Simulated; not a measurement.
# The band structure of ScCl₃ bilayer

ScCl₃ bilayer; a = 6.354 Å in the plane. The bands below were calculated with the PBE functional (a plane-wave cutoff of 420 eV and 12 × 12 × 1 k-points). Zero is the top of the valence band.

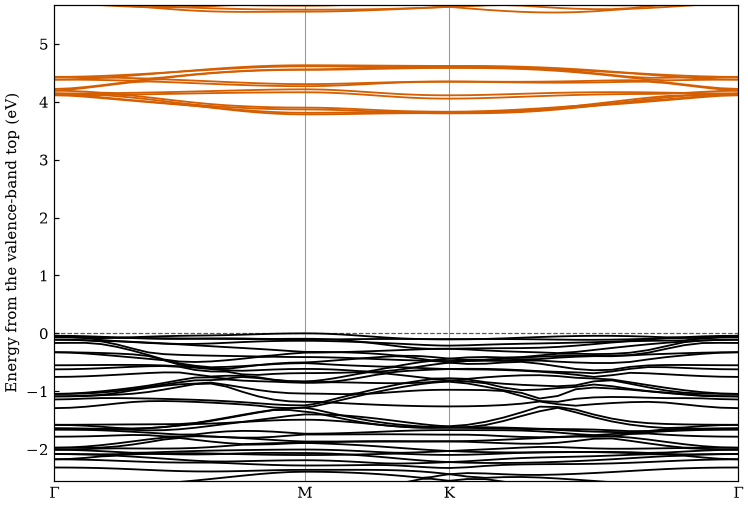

Both band edges lie at M on this path. The gap is 3.78 eV and direct on this path, to within 0.01 eV. PBE as a rule gives too small a gap, so the measured one is probably larger.

Cost of the run (SCF, bands and DOS, PBE-D3(BJ), ScCl3, 16 atoms, k-mesh 12×12×1, cutoff 420 eV): 1.8 min of wall time on 4 threads of Intel Xeon Platinum 8375C at 2.90GHz (Ice Lake), shared host.
